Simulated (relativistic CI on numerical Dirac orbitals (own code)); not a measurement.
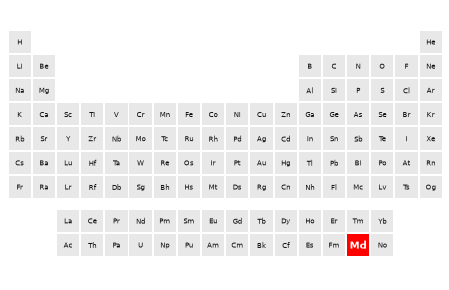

Fig. 1: The place of mendelevium in the periodic table.

# Run report: Md⁹⁺, relativistic CI calculation

System: Md⁹⁺.
Method: Dirac-Coulomb-Breit CI, KLI orbitals optimised for each configuration, model QED (radiative potential, 1s self-energy scaled to tabulated hydrogen-like ionisation energies), numerical settings as typed (relativistic CI on numerical Dirac orbitals, in-house).

**Input**
```
atom Md  Z=101  charge=8  electrons=93
nucleus A=258  rms_radius_fm=5.8921
hamiltonian dirac-coulomb  breit=on  qed=on  c_scale=1
orbitals kli  potential=per-configuration
slater_scale 1
correlation none
mixing on
grid step=0.0125 r_max=25.9
scf mixing=0.4 start=green max_iterations=85 tolerance=2e-08 node_fill=0.05
configurations
  [Rn] 5f6
end
```

The run was one of a batch that the task file lists, launched with:
```bash
python <driver script> task.json out
```

The program writes its results to a structured record and prints no log; tables and figures of this report are taken from that record.

**What the run reported**

- outcome: refused by the program
- hardware: 1 CPU thread, shared host

**Diagnosis**

This input holds a deliberate fault: charge. The program refused the input; the driver noted: configuration [Rn] 5f6 has 92 electrons, the ion has 93.
